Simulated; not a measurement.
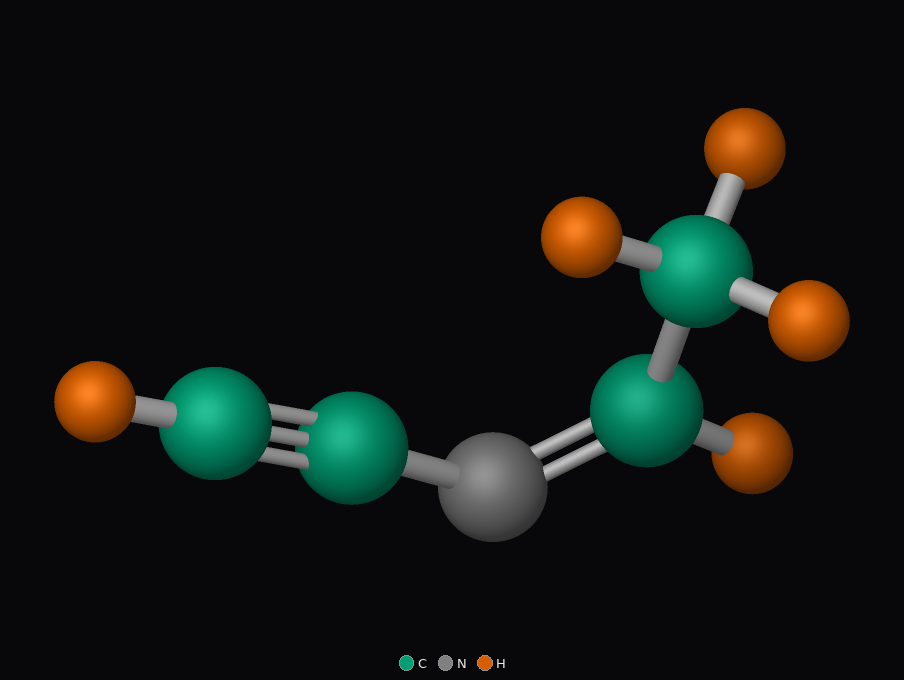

The structure as it stands in the input.

Input file:

```yaml
crystal:
  periodic: [false, false, false]
  atoms:
    - {symbol: C, position_ang: [-1.287915, 1.843132, 1.022794]}
    - {symbol: C, position_ang: [-1.219804, 0.780501, 0.457547]}
    - {symbol: N, position_ang: [-1.276772, -0.394705, -0.163185]}
    - {symbol: C, position_ang: [-0.226286, -1.017430, -0.528352]}
    - {symbol: C, position_ang: [1.182276, -0.586874, -0.347432]}
    - {symbol: H, position_ang: [-1.346516, 2.780221, 1.521224]}
    - {symbol: H, position_ang: [-0.395832, -1.971973, -1.028160]}
    - {symbol: H, position_ang: [1.246042, 0.377853, 0.155362]}
    - {symbol: H, position_ang: [1.728099, -1.337087, 0.233485]}
    - {symbol: H, position_ang: [1.679809, -0.524736, -1.320384]}
basis:
  gaussian: {orbitals: "6-31G*"}
hamiltonian: {xc: {name: BLYP}}
md: {timestep: 1 fs, n_steps: 20, ensemble: nvt_nose_hoover, temperature: 1500, initial_velocities: maxwell_boltzmann, seed: 136}
```

It was started with:

```sh
dft run in.yaml --threads 2 --pin off --events-out ev --progress --plain --max-ram 4352MiB
```

What the program printed (its end):

```
mean field -5713.13151928 eV, -209.9537108338 hartree, gradient 2.6e-5 eV, S^2 0.000000; 1 other end points of the search recorded, 0 dependent functions left out
the calculation of the forces begins
reference -5713.13180164 eV, -209.9537212105 hartree; 18, 18 occupied and 67, 67 virtual orbitals, 1052 factors
md step    20: t =    20.00 fs  T =   321.8 K  F+E_penalty+E_count = -5713.13151928 eV  E_kin = 0.332740 eV  conserved = -5712.81160201 eV  (53 SCF iters)
Total energy: -5713.13180164 eV, -209.9537212105 hartree
Atom 0 at    -1.320233     1.879504     0.952304 Å, force    -0.278596     4.199069     1.937250 eV/Å
Atom 1 at    -1.109983     0.778276     0.573315 Å, force    -0.376620    -7.287736    -4.002388 eV/Å
Atom 2 at    -1.332849    -0.427964    -0.186594 Å, force     0.654035     0.571334     0.822663 eV/Å
Atom 3 at    -0.285219    -1.099667    -0.586811 Å, force     2.384606     0.930953    -0.206450 eV/Å
Atom 4 at     1.167370    -0.529521    -0.299179 Å, force     1.341333     1.644515    -0.003325 eV/Å
Atom 5 at    -0.954716     2.737698     1.440767 Å, force    -0.165417     0.995425     0.383621 eV/Å
Atom 6 at    -0.202338    -2.079187    -1.285230 Å, force    -1.185318     2.028457     1.582688 eV/Å
Atom 7 at     1.256214     0.458599     0.430272 Å, force    -0.787713    -2.434560    -1.557408 eV/Å
Atom 8 at     1.835530    -1.312308     0.173758 Å, force    -0.459169     0.475743    -0.569339 eV/Å
Atom 9 at     1.712500    -0.128735    -1.290658 Å, force    -1.127142    -1.123199     1.612688 eV/Å
Dipole moment:     0.534305    -0.097876    -0.068882 e Å
```

Self-consistency was reached.

Time and hardware: the run behind this (10 atoms in its input) needed 26 s of wall time on 2 threads of Arm Neoverse V2. The host was shared, and the program was a development build.
